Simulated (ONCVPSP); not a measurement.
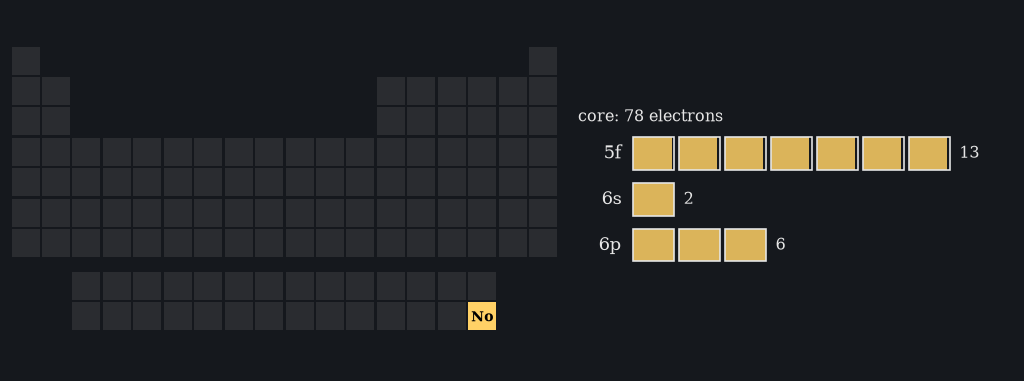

Left, the place of nobelium in the periodic table; right, the valence shells of the reference configuration: a box for each of the 2l + 1 orbitals, shaded by the share of the shell that is filled, with the electron count at the right.

**Pseudopotential generation for No (part 1 of 2)**

System: nobelium (No, Z = 102), core [Xe] 4f14 5d10, reference valence 5f13 6s2 6p6 (an ion of charge +3), valence charge 24.
Method: ONCV potential, PBEsol, scalar-relativistic, made with ONCVPSP 4.0.1.

**Input**
```
# ATOM AND REFERENCE CONFIGURATION
# atsym  z   nc   nv     iexc    psfile
  No 102.00   13    3  -116133      upf
#
#   n    l    f
    1    0    2.00
    2    0    2.00
    2    1    6.00
    3    0    2.00
    3    1    6.00
    3    2   10.00
    4    0    2.00
    4    1    6.00
    4    2   10.00
    4    3   14.00
    5    0    2.00
    5    1    6.00
    5    2   10.00
    5    3   13.00
    6    0    2.00
    6    1    6.00
#
# PSEUDOPOTENTIAL AND OPTIMIZATION
# lmax
    3
#
#   l,   rc,      ep,       ncon, nbas, qcut
    0    1.50    0.00    4    9    6.40
    1    2.45    0.00    4    9    6.90
    2    2.25    0.05    4    8    3.60
    3    1.15    0.00    5   10   13.20
#
# LOCAL POTENTIAL
# lloc, lpopt,  rc(5),   dvloc0
    3    5    1.15    0.00
#
# VANDERBILT-KLEINMAN-BYLANDER PROJECTORs
# l, nproj, debl
    0    2    0.70
    1    2    3.80
    2    3    2.70
    3    0    0.70
#
# MODEL CORE CHARGE
# icmod, fcfact, rcfact
    3    5.50    1.70
#
# LOG DERIVATIVE ANALYSIS
# epsh1, epsh2, depsh
   -5.00    5.00    0.04
#
# OUTPUT GRID
# rlmax, drl
    6.00    0.01
#
# TEST CONFIGURATIONS
# ncnf
    4
# nvcnf
#   n    l    f
    4
    5    3   14.00
    6    0    2.00
    6    1    6.00
    7    0    2.00
#
    4
    5    3   14.00
    6    0    2.00
    6    1    6.00
    7    0    1.00
#
    3
    5    3   14.00
    6    0    2.00
    6    1    6.00
#
    4
    5    3   14.00
    6    0    2.00
    6    1    6.00
    7    1    1.00
#
```

Launched with:
```bash
oncvpsp.x < No.dat > No.out
```

**Output (extracts)**
```
ONCVPSP  (Optimized Norm-Conservinng Vanderbilt PSeudopotential)
scalar-relativistic version 4.0.1

#   n    l    f        energy (Ha)
    1    0    2.00    -5.5292980E+03
    2    0    2.00    -1.0781516E+03
    2    1    6.00    -8.5560554E+02
    3    0    2.00    -2.8155867E+02
    3    1    6.00    -2.2129371E+02
    3    2   10.00    -1.7782346E+02
    4    0    2.00    -7.6593068E+01
    4    1    6.00    -5.7034695E+01
    4    2   10.00    -4.0471352E+01
    4    3   14.00    -2.3932803E+01
    5    0    2.00    -1.8596099E+01
    5    1    6.00    -1.2285198E+01
    5    2   10.00    -6.5529912E+00
    5    3   13.00    -1.3490608E+00
    6    0    2.00    -3.4750245E+00
    6    1    6.00    -2.0105986E+00

Reference configufation results
  iterations    25
  all-electron total energy (Ha)   -3.65822823D+04

Begin loop to  construct optimized pseudo wave functions
and semi-local pseudopoentials for all angular momenta

WARNING wellstate: negative energy specified for n= 7 l=  0
WARNING scattering state with energy  0.25000000
WARNING will be used for the first projector

   Wellstate for l =  0  n =  9
     eigenvalue =   0.2500
     asymptotic potential =   0.7500
     half-point radius =  5.8845

Calculating optimized projector #   1

 for l=   0

    Fraction of norm inside rc  0.809720
    Optimizing pswf for qcut=   6.40 a_B^-1,  ecut=  20.51 Ha
    Residual kinetic energy error=  5.06D-04 Ha

    Energy error per electron        Cutoff
         Ha          eV             Ha
         0.01000     0.27211       15.38
         0.00100     0.02721       19.43
         0.00010     0.00272       67.49
         0.00001     0.00027      108.68

Calculating optimized projector #   2

 for l=   0

    Fraction of norm inside rc  0.020403
    Optimizing pswf for qcut=   6.40 a_B^-1,  ecut=  20.51 Ha
    Residual kinetic energy error=  1.40D-04 Ha

    Energy error per electron        Cutoff
         Ha          eV             Ha
         0.01000     0.27211       12.33
         0.00100     0.02721       17.05
         0.00010     0.00272       21.62
         0.00001     0.00027       53.24

WARNING wellstate: moderately localized bound state found for n= 7 l=  1
WARNING scattering state with energy  0.05000000
WARNING will be used for the first projector

   Wellstate for l =  1  n =  8
     eigenvalue =   0.0500
     asymptotic potential =   0.5500
     half-point radius =  4.7451

Calculating optimized projector #   1

 for l=   1

    Fraction of norm inside rc  0.954495
    Optimizing pswf for qcut=   6.91 a_B^-1,  ecut=  23.84 Ha
    Residual kinetic energy error=  3.10D-09 Ha

    Energy error per electron        Cutoff
         Ha          eV             Ha
         0.01000     0.27211        5.39
         0.00100     0.02721        7.48
         0.00010     0.00272       13.64
         0.00001     0.00027       16.65

Calculating optimized projector #   2

 for l=   1

    Fraction of norm inside rc  0.102169
    Optimizing pswf for qcut=   6.91 a_B^-1,  ecut=  23.84 Ha
    Residual kinetic energy error=  1.45D-08 Ha

    Energy error per electron        Cutoff
         Ha          eV             Ha
         0.01000     0.27211        4.89
         0.00100     0.02721       10.11
         0.00010     0.00272       15.15
         0.00001     0.00027       18.16

WARNING wellstate: moderately localized bound state found for n= 6 l=  2
WARNING scattering state with energy  0.05000000
WARNING will be used for the first projector

   Wellstate for l =  2  n =  8
     eigenvalue =   0.0500
     asymptotic potential =   0.5500
     half-point radius =  7.4497

   Wellstate for l =  2  n =  9
     eigenvalue =   2.7500
     asymptotic potential =   3.2500
     half-point radius =  3.9254

   Wellstate for l =  2  n = 10
     eigenvalue =   5.4500
     asymptotic potential =   5.9500
     half-point radius =  3.7311

Calculating optimized projector #   1

 for l=   2

    Fraction of norm inside rc  0.072395
    Optimizing pswf for qcut=   3.60 a_B^-1,  ecut=   6.47 Ha
    Residual kinetic energy error=  1.76D-03 Ha

    Energy error per electron        Cutoff
         Ha          eV             Ha
         0.01000     0.27211        4.96
         0.00100     0.02721        7.05
         0.00010     0.00272       15.04
         0.00001     0.00027       42.30

Calculating optimized projector #   2

 for l=   2

    Fraction of norm inside rc  0.080938
    Optimizing pswf for qcut=   3.60 a_B^-1,  ecut=   6.47 Ha
    Residual kinetic energy error=  5.02D-02 Ha

    Energy error per electron        Cutoff
         Ha          eV             Ha
         0.01000     0.27211        7.35
         0.00100     0.02721        9.69
         0.00010     0.00272       25.71
         0.00001     0.00027       59.18

Calculating optimized projector #   3

 for l=   2

    Fraction of norm inside rc  0.068415
    Optimizing pswf for qcut=   3.60 a_B^-1,  ecut=   6.47 Ha
    Residual kinetic energy error=  5.86D-01 Ha

    Energy error per electron        Cutoff
         Ha          eV             Ha
         0.01000     0.27211       10.42
         0.00100     0.02721       15.28
         0.00010     0.00272       28.34
         0.00001     0.00027       55.44

Calculating optimized projector #   1

 for l=   3

    Fraction of norm inside rc  0.701895
    Optimizing pswf for qcut=  13.19 a_B^-1,  ecut=  86.97 Ha
    Residual kinetic energy error=  1.59D-04 Ha

    Energy error per electron        Cutoff
         Ha          eV             Ha
         0.01000     0.27211       67.54
         0.00100     0.02721       78.67
         0.00010     0.00272      101.09
         0.00001     0.00027      291.85

Construct Vanderbilt / Kleinmman-Bylander projectors

B matrix Hermiticity error, ll=   0
   1   2    4.1065E-04

  Orthonormal projector coefficients  2.3220E+01  2.2564E+00

B matrix Hermiticity error, ll=   1
   1   2   -1.9823E-04

  Orthonormal projector coefficients  1.5978E+01  9.2442E-01

B matrix Hermiticity error, ll=   2
   1   2    9.0708E-05
   1   3   -1.4329E-04
   2   3    1.4603E-04

  Orthonormal projector coefficients  1.5602E+01  2.5984E+00  6.1087E-01

Model core correction analysis
  based on d2Exc/dn_idn_j

d2excae - all-electron derivatives

   -1.620302D-02   -1.448543D-02   -1.048683D-02
   -1.448532D-02   -2.111845D-02   -1.708573D-02
   -1.048666D-02   -1.708563D-02   -2.069354D-02

d2excps - pseudofunction derivatives with no core correction

   -2.798560D-02   -2.092332D-02   -1.474326D-02
   -2.092327D-02   -2.410180D-02   -1.887091D-02
   -1.474320D-02   -1.887091D-02   -2.022173D-02

rms 2nd derivative error    5.512161E-03

rmatch, rhocmatch    0.8420   27.9468

Teter function model core charge with specified parameters

d2excps - pseudofunction derivatives with core correction

   -1.395109D-02   -1.151417D-02   -9.011216D-03
   -1.151415D-02   -1.404552D-02   -1.222306D-02
   -9.011148D-03   -1.222299D-02   -1.521019D-02

rms 2nd derivative error    4.142815E-03

Pseudoatom total energy -205.375155

Diagnostic tests using Vanderbilt-Kleinman-Bylander pseudopotentials
  1 or more projectors used as specified by nproj input data

   l    rcore       rmatch      e in        delta e   norm test  slope test

   0   1.5041984   1.5498691  -3.4750245  -0.0000079   1.0002200   1.0002342
   0   1.5041984   1.5498691   0.2500000   0.0000575   1.0006153   1.0006153

   1   2.4566288   2.5312173  -2.0105986   0.0000010   1.0001508   1.0001499
   1   2.4566288   2.5312173   0.0500000   0.0000127   1.0001436   1.0001436

   2   2.2592683   2.3278645   0.0500000   0.0000018   1.0001987   1.0001987
   2   2.2592683   2.3278645   2.7500000   0.0000778   1.0002878   1.0002878
   2   2.2592683   2.3278645   5.4500000  -0.0000114   1.0006997   1.0006997

   3   1.1560962   1.1911978  -1.3490608   0.0000143   1.0000061   0.9999899

 Testing for bound ghosts
   n   l    E NL Schr. Eq   E Basis Diag.   E Cutoff

       0                      -16.963580    154.47  WARNING - GHOST(-)
   1   0       -3.475032       -3.474976    154.47

       1                       -5.234684     65.87  WARNING - GHOST(-)
   2   1       -2.010598       -2.010409     65.87

   3   2       -0.867215       -0.866822     91.81

 Testing for highly-localized positive-energy ghosts
       l    <radius>/rc     E Basis Diag.   E Cutoff

       2        0.234705        6.416068     91.81  WARNING - GHOST(+)

Test configuration 0

   n   l     f        eae           eps        diff
   1   0  2.0000-5529.29801123
   2   0  2.0000-1078.15158353
   2   1  6.0000 -855.60553891
   3   0  2.0000 -281.55867272
   3   1  6.0000 -221.29370781
   3   2 10.0000 -177.82346428
   4   0  2.0000  -76.59306804
   4   1  6.0000  -57.03469505
   4   2 10.0000  -40.47135183
   4   3 14.0000  -23.93280336
   5   0  2.0000  -18.59609936
   5   1  6.0000  -12.28519756
   5   2 10.0000   -6.55299118
   5   3 13.0000   -1.34906084   -1.34904657    1.43D-05
   6   0  2.0000   -3.47502449   -3.47503243   -7.93D-06
   6   1  6.0000   -2.01059863   -2.01059767    9.52D-07

    Total energies and differences
      AE_ref= -3.65822823D+04  AE_tst= -3.65822823D+04  dif=  0.00D+00
      PS_ref= -2.05375155D+02  PS_tst= -2.05375155D+02  dif=  2.27D-13
      PSP excitation error= -2.27D-13

Test configuration 1

   n   l     f        eae           eps        diff
   1   0  2.0000-5528.12757170
   2   0  2.0000-1076.97434237
   2   1  6.0000 -854.42856887
   3   0  2.0000 -280.37394504
   3   1  6.0000 -220.10893311
   3   2 10.0000 -176.63887985
   4   0  2.0000  -75.40936600
   4   1  6.0000  -55.85133166
   4   2 10.0000  -39.28800234
   4   3 14.0000  -22.74862039
   5   0  2.0000  -17.41502345
   5   1  6.0000  -11.10741570
   5   2 10.0000   -5.38176275
   5   3 14.0000   -0.21332626   -0.21356617   -2.40D-04
   6   0  2.0000   -2.35590598   -2.35640305   -4.97D-04
   6   1  6.0000   -0.94359502   -0.94112558    2.47D-03
   7   0  2.0000   -0.15275598   -0.15270582    5.02D-05

    Total energies and differences
      AE_ref= -3.65822823D+04  AE_tst= -3.65840640D+04  dif= -1.78D+00
      PS_ref= -2.05375155D+02  PS_tst= -2.07155429D+02  dif= -1.78D+00
      PSP excitation error= -1.37D-03

Test configuration 2

   n   l     f        eae           eps        diff
   1   0  2.0000-5528.38645377
   2   0  2.0000-1077.23234421
   2   1  6.0000 -854.68656757
   3   0  2.0000 -280.63118717
   3   1  6.0000 -220.36616549
   3   2 10.0000 -176.89612928
   4   0  2.0000  -75.66671997
   4   1  6.0000  -56.10870620
   4   2 10.0000  -39.54537036
   4   3 14.0000  -23.00590642
   5   0  2.0000  -17.67248881
   5   1  6.0000  -11.36507629
   5   2 10.0000   -5.63975876
   5   3 14.0000   -0.47189210   -0.47201540   -1.23D-04
   6   0  2.0000   -2.61605982   -2.61646876   -4.09D-04
   6   1  6.0000   -1.20297187   -1.20028221    2.69D-03
   7   0  1.0000   -0.35929402   -0.35927497    1.90D-05

    Total energies and differences
      AE_ref= -3.65822823D+04  AE_tst= -3.65838103D+04  dif= -1.53D+00
      PS_ref= -2.05375155D+02  PS_tst= -2.06901620D+02  dif= -1.53D+00
      PSP excitation error= -1.52D-03

Test configuration 3

   n   l     f        eae           eps        diff
   1   0  2.0000-5528.68566871
   2   0  2.0000-1077.53006487
   2   1  6.0000 -854.98427787
   3   0  2.0000 -280.92764687
   3   1  6.0000 -220.66260776
   3   2 10.0000 -177.19259966
   4   0  2.0000  -75.96335785
   4   1  6.0000  -56.40537446
   4   2 10.0000  -39.84202607
   4   3 14.0000  -23.30242762
   5   0  2.0000  -17.96927260
   5   1  6.0000  -11.66215678
   5   2 10.0000   -5.93733777
   5   3 14.0000   -0.76991086   -0.76989364    1.72D-05
   6   0  2.0000   -2.91651274   -2.91682418   -3.11D-04
   6   1  6.0000   -1.50073939   -1.49776586    2.97D-03

    Total energies and differences
      AE_ref= -3.65822823D+04  AE_tst= -3.65833384D+04  dif= -1.06D+00
      PS_ref= -2.05375155D+02  PS_tst= -2.06429318D+02  dif= -1.05D+00
      PSP excitation error= -1.93D-03

Test configuration 4

   n   l     f        eae           eps        diff
   1   0  2.0000-5528.45808302
   2   0  2.0000-1077.30327156
   2   1  6.0000 -854.75746098
   3   0  2.0000 -280.70157930
   3   1  6.0000 -220.43654806
   3   2 10.0000 -176.96652707
   4   0  2.0000  -75.73728931
   4   1  6.0000  -56.17929643
   4   2 10.0000  -39.61595729
   4   3 14.0000  -23.07642395
   5   0  2.0000  -17.74323194
   5   1  6.0000  -11.43599085
   5   2 10.0000   -5.71096468
   5   3 14.0000   -0.54352913   -0.54350871    2.04D-05
   6   0  2.0000   -2.68940139   -2.68970219   -3.01D-04
   6   1  6.0000   -1.27471671   -1.27182742    2.89D-03
   7   1  1.0000   -0.22463594   -0.22451017    1.26D-04

    Total energies and differences
      AE_ref= -3.65822823D+04  AE_tst= -3.65836361D+04  dif= -1.35D+00
      PS_ref= -2.05375155D+02  PS_tst= -2.06727056D+02  dif= -1.35D+00
      PSP excitation error= -1.87D-03
```

(Continued in part 2.) Outcome of the run: generated, with a ghost state.

Cost: the ONCVPSP run behind this took 7.7 s on one thread (processor not recorded).
